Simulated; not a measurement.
```xyz
7
charge 1, multiplicity 1
O    -1.1217   -0.0046   -0.7169
Ge   -0.2650   -0.9549    0.8815
F     1.3591    0.6435    0.8447
H    -0.8237   -0.0706   -1.6340
H    -1.8924    0.5746   -0.6567
H     1.6096    1.2043    1.5460
H     0.6682   -1.6427   -0.1921
```

Describe the molecule in this file.

Formula FGeH₄O⁺. Judged by distances it falls into 2 fragments: GeH3O, HF. The point group is C1. Coordination: 1 O trigonal planar; 1 Ge bent.

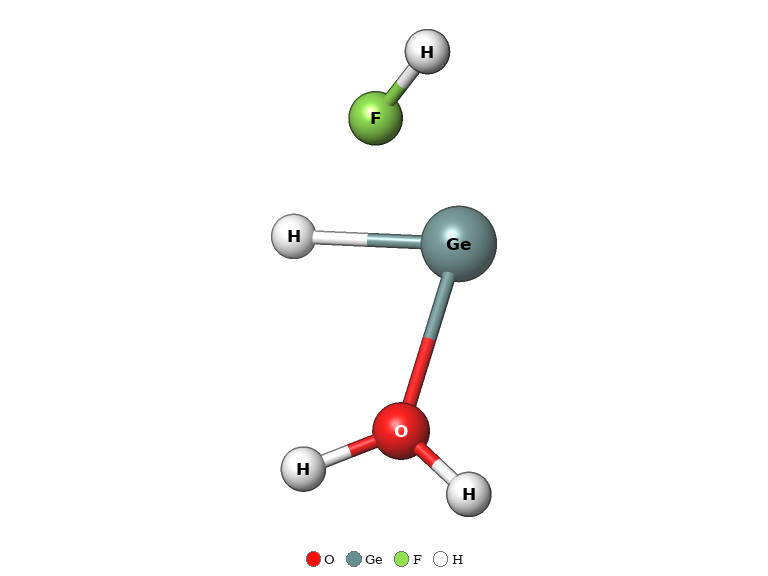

Source: calculation with the program.

Cost: the B3LYP-D4/def2-TZVPP run behind this (7 atoms in its input) needed 1.9 s of wall time on 2 threads of AMD EPYC 9B45. The host was shared, so the time is rough. The program was a development build.
